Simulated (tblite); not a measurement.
## Run report: Si3NH9, molecular dynamics

System: Si3NH9, SMILES [SiH3]N([SiH3])[SiH3].
Method: GFN2-xTB Langevin dynamics, gas phase (tblite 0.8.0).

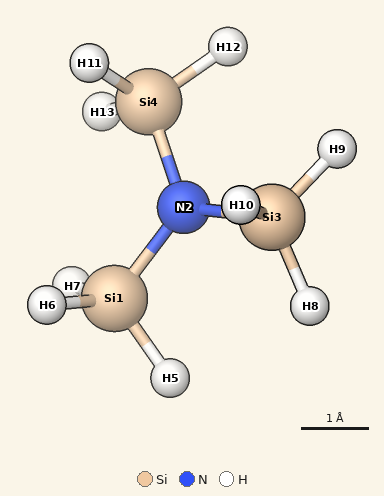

Figure 1. The structure as given in the input (ball-and-stick view, seen at a tilt; atoms are numbered from 1 in the order of the input). Bond lengths as drawn: H–Si 1.46 to 1.47 Å and N–Si 1.74 Å.

Input
```
{"job": {"kind": "md", "xc": "GFN2-xTB", "basis": "xTB", "temperature": 400, "steps": 2000, "every": 50}, "charge": 0, "multiplicity": 1}
Si     0.290597     1.650175     0.548625
N      0.027366     0.035999    -0.057878
Si    -1.601950    -0.507489    -0.361634
Si     1.315162    -1.136361     0.042857
H     -0.672072     2.531625    -0.108719
H      0.101217     1.689450     2.003512
H      1.660617     2.030229     0.210157
H     -2.348400     0.619530    -0.916547
H     -1.528882    -1.606536    -1.321894
H     -2.230104    -0.965902     0.883032
H      1.355627    -1.739766     1.380068
H      1.057285    -2.162196    -0.965196
H      2.569148    -0.438270    -0.232702
```

The first line tells a small driver script what to run in tblite; the rest is the geometry in Å.

Run on 1 CPU thread, shared host.

Launch command:
```bash
OMP_NUM_THREADS=1 python <driver script> task.json out
```

What the program printed
```
t/fs     T/K      E/eV
    0.0   333.4   -347.52987
   25.0   326.4   -347.24690
   50.0   168.3   -346.90360
   75.0   296.2   -346.97354
  100.0   246.6   -347.07991
  125.0   388.4   -347.11221
  150.0   402.4   -347.01907
  175.0   399.4   -346.93376
  200.0   291.5   -346.86045
  225.0   351.1   -346.78811
  250.0   465.3   -347.06069
  275.0   461.2   -347.10282
  300.0   364.5   -346.87986
  325.0   302.0   -346.98402
  350.0   351.3   -347.04737
  375.0   361.3   -347.04853
  400.0   425.1   -346.93163
  425.0   270.9   -347.00877
  450.0   416.3   -347.14923
  475.0   398.3   -346.99616
  500.0   327.7   -347.01434
  525.0   345.1   -347.11969
  550.0   258.0   -347.07876
  575.0   236.5   -347.01956
  600.0   337.5   -346.94459
  625.0   251.7   -346.87583
  650.0   410.1   -346.98756
  675.0   453.9   -347.04517
  700.0   517.3   -346.80248
  725.0   682.5   -347.05539
  750.0   372.5   -346.88495
  775.0   435.7   -346.97298
  800.0   409.8   -346.96560
  825.0   355.3   -346.96759
  850.0   500.2   -347.11913
  875.0   379.5   -346.95286
  900.0   354.4   -347.06697
  925.0   289.7   -346.97370
  950.0   309.4   -347.09333
  975.0   335.0   -347.18644
 1000.0   380.5   -346.97639
```

Trajectory as extended XYZ (Å, eV, eV/Å), 8 of the 41 frames kept, from step=0 to step=40
```
13
Properties=species:S:1:pos:R:3:forces:R:3 step=0 time_fs=0.0 energy=-347.52987 temperature=333.4
Si    0.2906    1.6502    0.5486    0.0055   0.0052   0.0032
N     0.0274    0.0360   -0.0579    0.0008   0.0045  -0.0066
Si   -1.6020   -0.5075   -0.3616   -0.0067  -0.0067   0.0019
Si    1.3152   -1.1364    0.0429    0.0022   0.0028   0.0032
H    -0.6721    2.5316   -0.1087   -0.0002  -0.0020   0.0014
H     0.1012    1.6894    2.0035   -0.0012   0.0019  -0.0011
H     1.6606    2.0302    0.2102   -0.0010  -0.0005   0.0002
H    -2.3484    0.6195   -0.9165    0.0007   0.0032   0.0007
H    -1.5289   -1.6065   -1.3219    0.0015  -0.0023  -0.0013
H    -2.2301   -0.9659    0.8830   -0.0024   0.0002  -0.0003
H     1.3556   -1.7398    1.3801    0.0024  -0.0021  -0.0008
H     1.0573   -2.1622   -0.9652   -0.0012  -0.0035  -0.0016
H     2.5691   -0.4383   -0.2327   -0.0003  -0.0007   0.0012
13
Properties=species:S:1:pos:R:3:forces:R:3 step=6 time_fs=150.0 energy=-347.01907 temperature=402.4
Si    0.1035    1.5956    0.6198    1.8962   1.8768   1.0629
N    -0.2432    0.0072    0.2066   -0.0678  -1.5110  -0.6321
Si   -1.7663   -0.4851   -0.4179   -1.0665   0.0271  -0.1197
Si    1.0422   -1.1679    0.3236   -0.5747  -0.7658   0.6312
H    -0.8995    2.2176    1.4680   -0.2718   0.0978  -0.1807
H     1.2402    1.2448    1.6368   -0.6033   0.7823  -0.7368
H     0.5467    2.4968   -0.5614   -0.3739  -0.7090   0.8389
H    -2.5970    0.7518   -0.2686    0.2801  -0.3786  -0.4248
H    -1.4517   -1.0875   -1.7381   -0.3095   0.2459   0.2552
H    -2.5546   -1.4445    0.4006    0.4123   0.0104  -0.1381
H     0.8395   -1.7980    1.6558    0.1128   0.0601  -0.2986
H     0.8779   -2.1977   -0.7004    0.0353   0.0902  -0.0731
H     2.2990   -0.4867    0.2888    0.5309   0.1738  -0.1843
13
Properties=species:S:1:pos:R:3:forces:R:3 step=11 time_fs=275.0 energy=-347.10282 temperature=461.2
Si   -0.1886    1.5278    0.7908    1.0911  -0.2124  -1.0958
N    -0.5990   -0.1351    0.3914   -0.3549   1.9435  -0.2962
Si   -2.0989   -0.5934   -0.3106   -1.1478  -0.0894   0.0398
Si    0.6568   -1.2538    0.5383    0.4349  -1.5484  -1.0550
H    -1.2512    2.0137    1.5410   -1.4773   0.6865   0.8814
H     0.9640    1.4332    1.6823    0.1719   0.0500  -0.0891
H     0.0945    2.4956   -0.3538   -0.1203  -0.7652   0.5025
H    -2.8892    0.6220   -0.5473    0.2382   0.0148  -0.2355
H    -1.7736   -1.4374   -1.4556   -0.1281   0.0905  -0.1151
H    -3.0154   -1.3360    0.6001    0.4199  -0.0314  -0.0534
H     0.5973   -1.5418    1.9070    0.1793  -0.5780   1.4980
H     0.2790   -2.3764   -0.3457    0.1338   0.0367   0.2290
H     1.9764   -0.8640    0.1448    0.5593   0.4028  -0.2105
13
Properties=species:S:1:pos:R:3:forces:R:3 step=17 time_fs=425.0 energy=-347.00877 temperature=270.9
Si   -0.3622    1.4152    1.2371   -0.1412   0.6761   0.8677
N    -0.7797   -0.2290    0.8820    0.6699   0.6662   0.5181
Si   -2.2159   -0.5929    0.0759   -0.8130  -0.7191  -1.4957
Si    0.4423   -1.4025    0.7414    0.5601  -1.0376  -2.2655
H    -1.5394    2.0403    2.0134    0.9475  -0.5010  -0.5628
H     0.9802    1.4829    1.8649   -0.4470  -0.2181   0.3044
H    -0.0348    2.1025    0.0126   -0.2726   0.3480  -0.5847
H    -2.3090   -0.2568   -1.3507    0.2059   0.0946  -0.0383
H    -2.3953   -2.0201    0.1650   -0.1639  -0.3934   0.0790
H    -3.1974    0.1287    0.7537   -1.2519   0.8295   0.7994
H     1.0780   -1.6086    1.9349    1.0321  -0.2021   2.4086
H    -0.0757   -2.7232    0.3157   -0.0346   0.3540   0.0219
H     1.5261   -1.0565   -0.2066   -0.2914   0.1029  -0.0519
13
Properties=species:S:1:pos:R:3:forces:R:3 step=23 time_fs=575.0 energy=-347.01956 temperature=236.5
Si   -0.2087    1.2732    1.3362    0.7736  -0.0116   0.4209
N    -0.3574   -0.3709    0.7273   -1.3288   1.0757   0.2370
Si   -1.9399   -0.8001    0.0469    1.2505  -0.8393   0.0574
Si    0.8389   -1.5258    1.0731    0.9829  -1.3838   0.5578
H    -0.2189    1.3003    2.8311   -0.1426  -0.0862  -0.3710
H     1.2131    1.7290    1.0248   -0.9751  -0.1485  -0.0904
H    -1.3902    2.0329    0.8624    0.5014  -0.1026  -0.0213
H    -1.8556   -0.1809   -1.2521   -0.2197   0.0776  -0.5345
H    -1.9653   -2.3009   -0.0124   -0.1998   0.7403   0.0476
H    -2.9188   -0.1534    0.8601   -0.6484   0.0676   0.3848
H     0.9879   -2.0909    2.5854   -0.4277   0.4657  -1.4998
H     0.5964   -2.4782   -0.0676    0.1747   0.0522   0.7718
H     2.1125   -0.8781    0.8109    0.2591   0.0930   0.0396
13
Properties=species:S:1:pos:R:3:forces:R:3 step=29 time_fs=725.0 energy=-347.05539 temperature=682.5
Si   -0.3004    1.4384    1.2808   -0.5820   0.4320  -0.0707
N    -0.6179   -0.2402    0.9491    0.5138  -0.4683  -0.0825
Si   -1.7341   -0.8434   -0.2528    2.0313  -1.5542  -0.8564
Si    0.5087   -1.4171    1.6478   -1.2648  -0.1866  -1.6929
H     0.7169    1.7061    2.2817    0.1906  -0.2830   0.2133
H     0.1449    2.1494    0.0877    0.0002  -0.0407  -0.2423
H    -1.5404    2.0717    1.7838    0.1003  -0.2067  -0.1281
H    -2.6767    0.1254   -0.5345   -1.4205   1.3294  -0.1801
H    -1.0287   -1.1418   -1.6414   -0.3993   0.2924   1.0782
H    -2.1539   -2.1844    0.1779   -0.1744   0.2623   0.0730
H     0.1973   -1.3371    2.9867   -0.4687  -0.0020   2.3567
H     0.1289   -2.7399    1.1367    0.2470   0.1549  -0.0402
H     1.8611   -1.0536    1.5224    1.2264   0.2705  -0.4281
13
Properties=species:S:1:pos:R:3:forces:R:3 step=34 time_fs=850.0 energy=-347.11913 temperature=500.2
Si    0.0795    1.3024    1.1802    0.5837  -0.4676  -0.3938
N    -0.4758   -0.3663    1.0174    0.0844   0.9923  -0.4141
Si   -1.8714   -0.7247    0.0042    1.2716   0.7120  -0.5439
Si    0.2898   -1.5950    1.9919    0.2525   0.6616  -0.3711
H     1.1298    1.3927    2.2184   -0.4406  -0.0865  -0.0904
H     0.7056    1.8627   -0.0310    0.1418  -0.3279  -0.1281
H    -1.0529    2.1804    1.2726   -0.5420   0.2302   0.4654
H    -2.7281   -1.4181    0.9091   -0.7354  -0.3651   0.2535
H    -2.3283    0.6078   -0.5023    0.0131  -0.6843   0.1524
H    -1.3501   -1.5988   -1.0922   -0.3454   0.2758   0.2710
H    -0.2646   -1.1155    3.2613    0.1340  -0.6509   0.3584
H    -0.1087   -2.8163    1.2784    0.1311  -0.0309   0.4490
H     1.7735   -1.3736    1.9953   -0.5489  -0.2587  -0.0083
13
Properties=species:S:1:pos:R:3:forces:R:3 step=40 time_fs=1000.0 energy=-346.97639 temperature=380.5
Si    0.2566    0.9549    1.0463   -1.2401   0.3679   0.5405
N    -0.7346   -0.4336    1.3048    1.1826  -0.7759   1.1490
Si   -1.9687   -0.8081    0.2197   -2.0707  -0.6115  -0.3626
Si    0.1861   -1.6890    2.0897    0.6673  -0.3377   0.6092
H     0.6313    1.2317    2.3906    0.6481   0.3442   0.6870
H     1.2776    0.7997    0.0854    0.7937  -0.0432  -0.7167
H    -0.8506    1.8153    0.7448   -0.0981   0.8362  -0.4648
H    -2.6813   -2.0544    0.6770    0.2441   0.5884  -0.0187
H    -2.8605    0.3919    0.3289    0.2829  -0.5397  -0.2974
H    -1.4801   -1.1922   -1.0952    0.0819   0.2075  -0.3300
H    -0.5473   -2.9447    2.3383    0.0100   0.4384  -0.1113
H     1.2740   -1.8741    1.1208    0.1359  -0.3397   0.0772
H     0.8754   -1.2430    3.3810   -0.6377  -0.1349  -0.7613
```

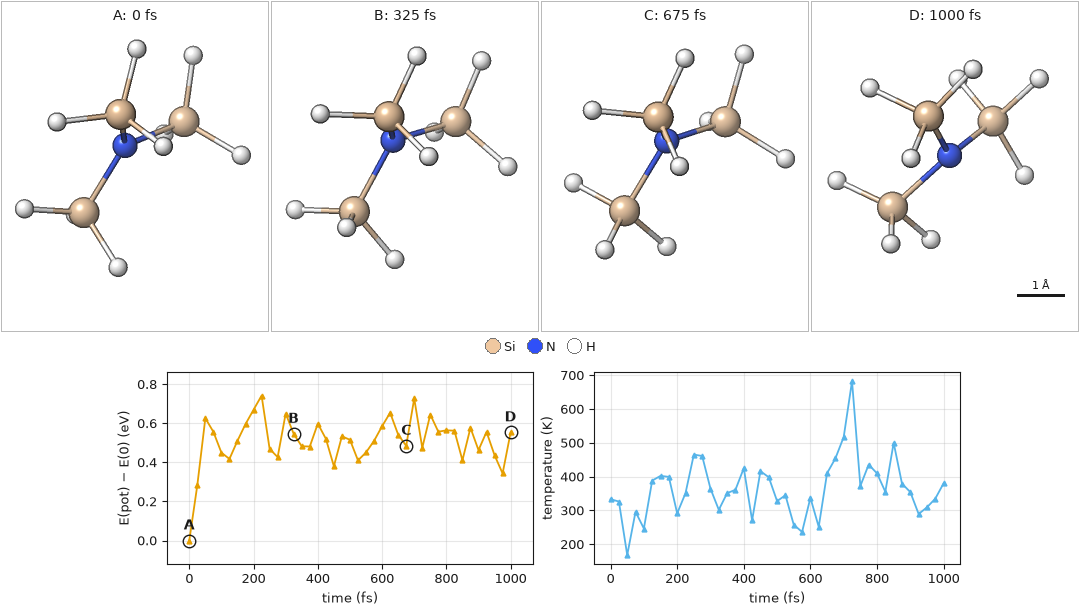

Figure 2. Frames of the molecular dynamics (ball-and-stick, seen at a tilt) above the curves, on which the letters mark them. The trajectory kept here has 41 frames over 1000 fs. The temperature starts at 333 K, ranges from 168 to 682 K and averages 378 K over the second half. The potential energy ends 0.553 eV above its first value. After an unweighted best fit of the last frame on the first, the root-mean-square displacement is 2.03 Å, and H6 has moved furthest (3.32 Å).

Key numbers

```tsv
quantity	value
outcome	finished
mean temperature over the second half	378 K
trajectory	41 frames kept, 1000 fs
wall time	34 s
peak memory	0.18 GiB
```

Hardware: one thread of Intel Xeon at 2.5 GHz. The machine was shared with other jobs.
